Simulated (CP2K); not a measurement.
# CH7GeSi− (SMILES [CH3][GeH2][SiH2-]): PM3

Aim: the vertical electron affinity of CH7GeSi− at PM3, from 2 runs. 

The results are computed with CP2K 2026.2.

2 further runs of the same task are left out: 2 set aside as unsound or not needed.

### 1 The molecule

CH7GeSi− has 10 atoms, charge -1, and is taken as a singlet. As SMILES, `[CH3][GeH2][SiH2-]`. The shape comes from GFN2-xTB, which is rough for such elements, and wasn't checked as a minimum. This is one conformer, not always the lowest.

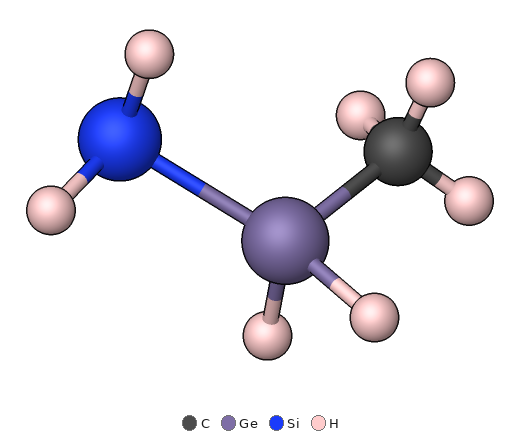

The structure, seen from a chosen angle (carbon dark grey, germanium purple, silicon blue, hydrogen pink).

### 2 Energy and forces at PM3

File molecule.xyz:

```xyz
10

C     -0.974350     0.753030    -0.922480
Ge     0.042620    -0.736890    -0.031190
Si     1.240910     0.195850     1.743980
H     -1.780310     0.391760    -1.558520
H     -0.319100     1.366210    -1.545830
H     -1.414980     1.416220    -0.177430
H      0.016720    -1.769350    -1.300470
H     -1.220400    -1.455040     0.643620
H      2.048010    -1.000030     2.180410
H      2.360880     0.838250     0.967910
```

File molecule.inp:

```
&GLOBAL
    PROJECT_NAME molecule
    RUN_TYPE ENERGY_FORCE
    PRINT_LEVEL MEDIUM
&END

&FORCE_EVAL
    METHOD QS
    &DFT
        CHARGE -1
        MULTIPLICITY 1
        &QS
            METHOD PM3
            EPS_DEFAULT 1.0E-10
            &SE
                &COULOMB
                    CUTOFF [angstrom] 50
                    RC_RANGE [angstrom] 0
                &END
                &EXCHANGE
                    CUTOFF [angstrom] 50
                    RC_RANGE [angstrom] 0
                &END
            &END
        &END
        &POISSON
            PERIODIC NONE
            POISSON_SOLVER ANALYTIC
        &END
        &SCF
            SCF_GUESS ATOMIC
            EPS_SCF 1.0E-06
            MAX_SCF 40
            &OT ON
                MINIMIZER DIIS
                PRECONDITIONER FULL_ALL
            &END
            &OUTER_SCF
                EPS_SCF 1.0E-06
                MAX_SCF 10
            &END
        &END
        &PRINT
            &MOMENTS
                PERIODIC F
                REFERENCE COM
                MAX_MOMENT 1
            &END
            &MO_CUBES
                NLUMO 3
                NHOMO -1
                WRITE_CUBE F
            &END
            &HIRSHFELD OFF
            &END
        &END
    &END
    &SUBSYS
        &CELL
            ABC [angstrom] 14.1 13.2 13.7
            PERIODIC NONE
        &END
        &TOPOLOGY
            COORD_FILE_NAME molecule.xyz
            COORD_FILE_FORMAT XYZ
            &CENTER_COORDINATES
            &END
        &END
    &END
    &PRINT
        &FORCES ON
        &END
    &END
&END
```

Started as:

```console
$ OMP_NUM_THREADS=1 cp2k.psmp -i molecule.inp > molecule.out 2>&1
```

Output:

```text
CP2K| version string:                                       CP2K version 2026.2
[...]
 GLOBAL| Method name                                                        CP2K
[...]
 GLOBAL| Run type                                                   ENERGY_FORCE
[...]
                             - Atoms:                                         10
[...]
                             - Spherical basis functions:                     19
[...]
 Number of electrons:                                                         20
[...]
     1 OT DIIS     0.15E+00    0.0     0.42236615       -10.7603933536 -1.08E+01
[...]
    10 OT DIIS     0.15E+00    0.0     0.00000090       -14.1993570930 -7.97E-11
  *** SCF run converged in    10 steps ***
  Core-core repulsion energy [eV]:                            738.75936782311851
  Core Hamiltonian energy [eV]:                              -565.75179530352807
  Two-electron integral energy [eV]:                        -1118.78345778676135
  Electronic energy [eV]:                                   -1125.14352419690863
  Total energy [eV]:                                         -386.38415637379023
  Atomic reference energy [eV]:                               386.35428635488284
  Heat of formation [kcal/mol]:                                -0.68881905432797
[...]
 SE_DIPOLE| Moment [Debye]          2.08981268       2.13435892       5.42279094
 SE_DIPOLE| Derivative [a.u.]       0.00000000       0.00000000       0.00000000
 *** WARNING in qs_scf_post_se.F:140 :: Printing of MO cube files not ***
 *** implemented for Semi-Empirical method.                           ***
 ENERGY| Total FORCE_EVAL ( QS ) energy [hartree]            -14.199357093039090
 FORCES| Atomic forces [hartree/bohr]
 FORCES|   Atom     x               y               z               |f|
 FORCES|      1  1.18992472E-02  4.60607029E-03  4.50080947E-03   1.35301609E-02
 FORCES|      2 -6.40646277E-02 -2.52928568E-02 -4.36509271E-02   8.15439057E-02
 FORCES|      3  6.63638611E-03  1.51218929E-03  4.68167435E-03   8.26113865E-03
 FORCES|      4  1.78259147E-03 -5.90358187E-03  1.84044040E-03   6.43561435E-03
 FORCES|      5  1.07713162E-03 -2.84817737E-03  1.46171408E-03   3.37771149E-03
 FORCES|      6  1.33137270E-03 -2.29072849E-03  2.27265201E-03   3.49069298E-03
 FORCES|      7  1.49462590E-02  2.05055981E-02  2.90350657E-02   3.85604104E-02
 FORCES|      8  2.33045097E-02  9.17665969E-03 -1.54633284E-03   2.50938717E-02
 FORCES|      9  8.88293872E-04 -2.38992465E-03  2.40253713E-03   3.50328282E-03
 FORCES|     10  2.19883605E-03  2.92475180E-03 -9.97633202E-04   3.79266728E-03
 FORCES| Sum    -2.63677968E-16 -6.24500451E-17  3.67761377E-16
 FORCES| Total atomic force                                       4.56809051E-16
[...]
```

Wall time 0.66 s (1 thread of Arm Neoverse V1, shared host).

### 3 Doublet [CH7GeSi]2−

molecule.xyz is that of step 2.

File molecule.inp:

```
&GLOBAL
    PROJECT molecule
    RUN_TYPE ENERGY_FORCE
    PRINT_LEVEL MEDIUM
&END GLOBAL

&FORCE_EVAL
    METHOD QUICKSTEP
    &DFT
        CHARGE -2
        MULTIPLICITY 2
        UKS T
        &QS
            METHOD PM3
            EPS_DEFAULT 1.0E-10
            &SE
                &COULOMB
                    CUTOFF [angstrom] 50
                    RC_RANGE [angstrom] 0
                &END COULOMB
                &EXCHANGE
                    CUTOFF [angstrom] 50
                    RC_RANGE [angstrom] 0
                &END EXCHANGE
            &END SE
        &END QS
        &POISSON
            PERIODIC NONE
            POISSON_SOLVER ANALYTIC
        &END POISSON
        &SCF
            SCF_GUESS ATOMIC
            EPS_SCF 1.0E-06
            MAX_SCF 50
            &OT ON
                MINIMIZER DIIS
                PRECONDITIONER FULL_ALL
            &END OT
            &OUTER_SCF
                EPS_SCF 1.0E-06
                MAX_SCF 8
            &END OUTER_SCF
        &END SCF
        &PRINT
            &MOMENTS
                PERIODIC F
                REFERENCE COM
                MAX_MOMENT 1
            &END MOMENTS
            &MO_CUBES
                NLUMO 5
                NHOMO -1
                WRITE_CUBE F
            &END MO_CUBES
            &HIRSHFELD OFF
            &END HIRSHFELD
        &END PRINT
    &END DFT
    &SUBSYS
        &CELL
            ABC [angstrom] 14.1 13.2 13.7
            PERIODIC NONE
        &END CELL
        &TOPOLOGY
            COORD_FILE_NAME molecule.xyz
            COORD_FILE_FORMAT XYZ
            &CENTER_COORDINATES
            &END CENTER_COORDINATES
        &END TOPOLOGY
    &END SUBSYS
    &PRINT
        &FORCES ON
        &END FORCES
    &END PRINT
&END FORCE_EVAL
```

Started as:

```console
$ OMP_NUM_THREADS=1 cp2k.psmp molecule.inp > molecule.out
```

Output:

```text
CP2K| version string:                                       CP2K version 2026.2
[...]
 GLOBAL| Method name                                                        CP2K
[...]
 GLOBAL| Run type                                                   ENERGY_FORCE
[...]
                             - Atoms:                                         10
[...]
                             - Spherical basis functions:                     19
[...]
 Number of electrons:                                                         11
[...]
     1 OT DIIS     0.15E+00    0.0     0.21117471       -10.6718049436 -1.07E+01
[...]
    33 OT SD       0.15E+00    0.0     0.00000099       -14.0869870263 -6.76E-10
  *** SCF run converged in    33 steps ***
  Core-core repulsion energy [eV]:                            738.75936782311851
  Core Hamiltonian energy [eV]:                              -588.82088648581475
  Two-electron integral energy [eV]:                        -1066.52978538379284
  Electronic energy [eV]:                                   -1122.08577917771117
  Total energy [eV]:                                         -383.32641135459266
  Atomic reference energy [eV]:                               386.35428635488284
  Heat of formation [kcal/mol]:                                69.82446180538203
[...]
 SE_DIPOLE| Moment [Debye]          3.08610255       2.98978808       7.16911589
 SE_DIPOLE| Derivative [a.u.]       0.00000000       0.00000000       0.00000000
 *** WARNING in qs_scf_post_se.F:140 :: Printing of MO cube files not ***
 *** implemented for Semi-Empirical method.                           ***
 ENERGY| Total FORCE_EVAL ( QS ) energy [hartree]            -14.086987026342712
 FORCES| Atomic forces [hartree/bohr]
 FORCES|   Atom     x               y               z               |f|
 FORCES|      1  7.14210141E-03  1.62379586E-02 -1.92824935E-03   1.78437400E-02
 FORCES|      2 -5.67087047E-02 -3.90979805E-02 -3.67876947E-02   7.80888196E-02
 FORCES|      3  6.79303430E-03  8.86458912E-03  1.03847319E-02   1.52502102E-02
 FORCES|      4  1.79116370E-03 -6.73124437E-03  1.74418941E-03   7.18053723E-03
 FORCES|      5  1.19214755E-03 -2.88228283E-03  1.12416890E-03   3.31549782E-03
 FORCES|      6  2.02147012E-03 -3.66997513E-03  2.58104882E-03   4.92106411E-03
 FORCES|      7  1.21159056E-02  2.04770499E-02  2.45745887E-02   3.42054842E-02
 FORCES|      8  2.31497586E-02  8.10210656E-03 -3.73533208E-04   2.45294716E-02
 FORCES|      9  9.03216446E-05 -4.81410484E-03  3.99000718E-04   4.83145579E-03
 FORCES|     10  2.41280181E-03  3.51388347E-03 -1.71825113E-03   4.59579988E-03
 FORCES| Sum    -2.42861287E-16  4.23272528E-16  0.00000000E+00
 FORCES| Total atomic force                                       4.87997170E-16
[...]
```

It took 1.6 s on 1 thread of Arm Neoverse V1, shared host.

### 4 What came out

At PM3:

| quantity | value |
| --- | --- |
| singlet CH7GeSi−: total energy | -14.19936 Eh |
| singlet CH7GeSi−: heat of formation at this unrelaxed shape | -0.7 kcal/mol |
| singlet CH7GeSi−: largest force on an atom | 4.193 eV/Å |
| doublet [CH7GeSi]2−: total energy | -14.08699 Eh |
| doublet [CH7GeSi]2−: heat of formation at this unrelaxed shape | 69.8 kcal/mol |
| doublet [CH7GeSi]2−: largest force on an atom | 4.015 eV/Å |
| vertical electron affinity (to the doublet dianion) | -3.058 eV |

The dianion lies 3.06 eV (71 kcal/mol) above the anion: the electron isn't bound at this level. The largest force (singlet CH7GeSi−) is 4.19 eV/Å: the shape isn't a stationary point for this species at this level.
